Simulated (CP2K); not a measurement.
# C2H3O+ (SMILES CC#[O+]) at DFTB2

Aim: the vertical singlet–triplet gap of C2H3O+ at DFTB2, from 2 runs. 

Program for the calculation: CP2K 2026.2.

9 further runs of the same task are left out: 8 that didn't finish, 1 set aside as unsound or not needed.

**1. The structure to begin with**

C2H3O+ has 6 atoms, charge +1, and is taken as a singlet. As SMILES, `CC#[O+]`. The coordinates come from a PBE0-D4/def2-TZVP relaxation.

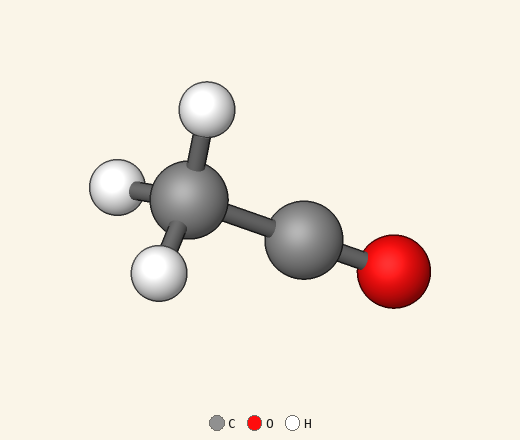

The structure, seen from a chosen angle (carbon grey, oxygen red, hydrogen white).

**2. The energy at DFTB2**

Contents of molecule.inp:

```
&GLOBAL
  PROJECT molecule
  RUN_TYPE ENERGY
  PRINT_LEVEL MEDIUM
&END GLOBAL

&FORCE_EVAL
  METHOD QUICKSTEP
  &DFT
    CHARGE 1
    ! Quickstep
    &QS
      METHOD DFTB
      EPS_DEFAULT 1.0E-10
      &DFTB
        SELF_CONSISTENT T
        &PARAMETER
          PARAM_FILE_PATH DFTB/scc
          PARAM_FILE_NAME scc_parameter
          UFF_FORCE_FIELD uff_table
        &END PARAMETER
      &END DFTB
    &END QS
    &POISSON
      PERIODIC NONE
      POISSON_SOLVER ANALYTIC
    &END POISSON
    ! SCF settings
    &SCF
      SCF_GUESS ATOMIC
      EPS_SCF 1.0E-07
      MAX_SCF 30
      &OT
        MINIMIZER DIIS
        PRECONDITIONER FULL_ALL
      &END OT
      &OUTER_SCF
        EPS_SCF 1.0E-07
        MAX_SCF 8
      &END OUTER_SCF
    &END SCF
    ! extra output
    &PRINT
      &MOMENTS
        PERIODIC F
        REFERENCE COM
        MAX_MOMENT 1
      &END MOMENTS
      &MO_CUBES
        NLUMO 5
        NHOMO -1
        WRITE_CUBE F
      &END MO_CUBES
      &HIRSHFELD OFF
      &END HIRSHFELD
    &END PRINT
  &END DFT
  &SUBSYS
    &CELL
      ABC 12.7 12.6 12.1
      PERIODIC NONE
    &END CELL
    &COORD
      C     -0.321600     0.308400    -0.192600
      C      0.617700    -0.592600     0.370000
      O      1.353900    -1.298000     0.810700
      H     -0.073700     0.447100    -1.253200
      H     -1.324100    -0.126000    -0.083500
      H     -0.252100     1.261200     0.348500
    &END COORD
    &TOPOLOGY
      &CENTER_COORDINATES
      &END CENTER_COORDINATES
    &END TOPOLOGY
  &END SUBSYS
&END FORCE_EVAL
```

Run with:

```
OMP_NUM_THREADS=1 cp2k.psmp -i molecule.inp > molecule.out 2>&1
```

Log:

```text
CP2K| version string:                                       CP2K version 2026.2
[...]
 GLOBAL| Method name                                                        CP2K
[...]
 GLOBAL| Run type                                                         ENERGY
[...]
                             - Atoms:                                          6
[...]
                             - Spherical basis functions:                     15
[...]
 Number of electrons:                                                         16
[...]
     1 OT DIIS     0.15E+00    0.0     0.51195679        -4.1696976325 -4.17E+00
[...]
     5 OT DIIS     0.15E+00    0.0     0.00000004        -7.5716810239 -6.41E-12
  *** SCF run converged in     5 steps ***
[...]
 TB_DIPOLE| Moment [Debye]         -1.63855924       1.57072355      -0.98114715
 TB_DIPOLE| Derivative [a.u.]       0.00000000       0.00000000       0.00000000
 *** WARNING in qs_scf_post_tb.F:608 :: Printing of MO cube files not ***
 *** implemented for TB methods.                                      ***
 ENERGY| Total FORCE_EVAL ( QS ) energy [hartree]             -7.571681023907653
[...]
```

Run time: 0.52 s. Hardware: 1 thread of Arm Neoverse V1, shared host.

**3. The triplet at the same level**

Contents of run.inp:

```
&GLOBAL
  PROJECT run
  RUN_TYPE ENERGY
  PRINT_LEVEL MEDIUM
&END GLOBAL

&FORCE_EVAL
  METHOD QUICKSTEP
  &DFT
    CHARGE 1
    MULTIPLICITY 3
    UKS T
    # Quickstep
    &QS
      METHOD DFTB
      EPS_DEFAULT 1.0E-10
      &DFTB
        SELF_CONSISTENT T
        &PARAMETER
          PARAM_FILE_PATH DFTB/scc
          PARAM_FILE_NAME scc_parameter
          UFF_FORCE_FIELD uff_table
        &END PARAMETER
      &END DFTB
    &END QS
    # isolated system
    &POISSON
      PERIODIC NONE
      POISSON_SOLVER ANALYTIC
    &END POISSON
    # self-consistent field
    &SCF
      SCF_GUESS ATOMIC
      EPS_SCF 1.0E-07
      MAX_SCF 40
      &OT
        MINIMIZER CG
        PRECONDITIONER FULL_SINGLE_INVERSE
        LINESEARCH 3PNT
      &END OT
      &OUTER_SCF
        EPS_SCF 1.0E-07
        MAX_SCF 10
      &END OUTER_SCF
    &END SCF
    # extra output
    &PRINT
      &MOMENTS
        PERIODIC F
        REFERENCE COM
        MAX_MOMENT 1
      &END MOMENTS
      &MO_CUBES
        NLUMO 5
        NHOMO -1
        WRITE_CUBE F
      &END MO_CUBES
      &HIRSHFELD OFF
      &END HIRSHFELD
    &END PRINT
  &END DFT
  &SUBSYS
    &CELL
      ABC 12.7 12.6 12.1
      PERIODIC NONE
    &END CELL
    &COORD
      C     -0.321600     0.308400    -0.192600
      C      0.617700    -0.592600     0.370000
      O      1.353900    -1.298000     0.810700
      H     -0.073700     0.447100    -1.253200
      H     -1.324100    -0.126000    -0.083500
      H     -0.252100     1.261200     0.348500
    &END COORD
    &TOPOLOGY
      &CENTER_COORDINATES
      &END CENTER_COORDINATES
    &END TOPOLOGY
  &END SUBSYS
&END FORCE_EVAL
```

Run with:

```
OMP_NUM_THREADS=1 cp2k.psmp -i run.inp -o run.out
```

Log:

```text
CP2K| version string:                                       CP2K version 2026.2
[...]
 GLOBAL| Method name                                                        CP2K
[...]
 GLOBAL| Run type                                                         ENERGY
[...]
                             - Atoms:                                          6
[...]
                             - Spherical basis functions:                     15
[...]
 Number of electrons:                                                          9
[...]
     1 OT CG       0.64E-01    0.0     0.19469520        -4.4005660627 -4.40E+00
[...]
    26 OT CG       0.13E+00    0.0     0.00000007        -7.2487966943 -2.40E-13
  *** SCF run converged in    26 steps ***
[...]
 TB_DIPOLE| Moment [Debye]         -3.46149405       2.80147251      -1.81745073
 TB_DIPOLE| Derivative [a.u.]       0.00000000       0.00000000       0.00000000
 *** WARNING in qs_scf_post_tb.F:608 :: Printing of MO cube files not ***
 *** implemented for TB methods.                                      ***
 ENERGY| Total FORCE_EVAL ( QS ) energy [hartree]             -7.248796694271006
[...]
```

Run time: 3.9 s. Hardware: 1 thread of Arm Neoverse V1, shared host.

**4. Summary of results**

Level: DFTB2.

```
                                        quantity        value
                           singlet: total energy  -7.57168 Eh
                           triplet: total energy  -7.24880 Eh
vertical energy of the triplet above the singlet     8.786 eV
```

What this shows: The method runs without spin polarisation, so open shells lack the exchange term that lowers high spin: such gaps come out too high and can have the wrong sign. At this shape the triplet lies 8.79 eV (848 kJ/mol) above the singlet.
